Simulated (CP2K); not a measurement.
# The F K edge of phosphorus pentafluoride in the gas phase

The F K edge of one free molecule of phosphorus pentafluoride (PF₅), computed by linear-response time-dependent DFT in CP2K (PBE with 45 % exact exchange, aug-cc-pVDZ basis) at a relaxed geometry; the core level is corrected by the GW2X method. Each line is drawn as a Gaussian of 0.6 eV full width. Dashed lines mark the ionisation thresholds.

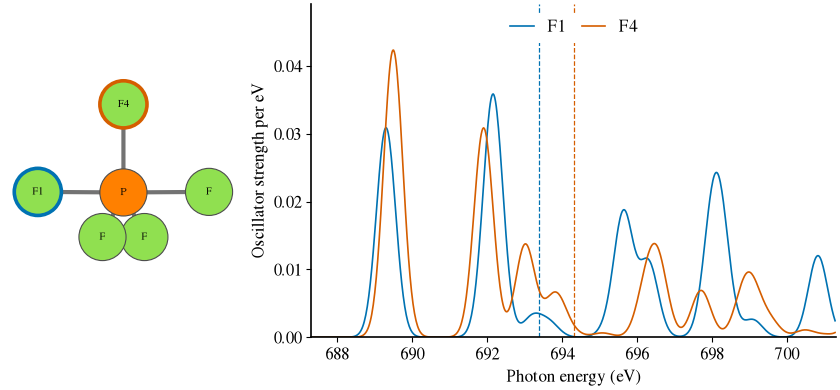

The first maxima lie at 689.3 eV for F1 (bonded to P at 1.588 Å) and 689.5 eV for F4 (bonded to P at 1.571 Å). The level of F4 is the deepest: its ionisation energy, 694.3 eV, exceeds that of F1 by 0.9 eV. F1 and F4 stand for several atoms each with the same bonds; the curves are for one atom. Vibrations and relativity are left out; lines and thresholds can be off by up to about 3 eV. Lines above the threshold stand for a continuum and depend on the basis set.

The run (CP2K, core-level spectrum, PBEh(45%), all-electron, F5P, 6 atoms, basis aug-cc-pVDZ) took 16 s on 2 threads of Arm Neoverse V2, shared host.
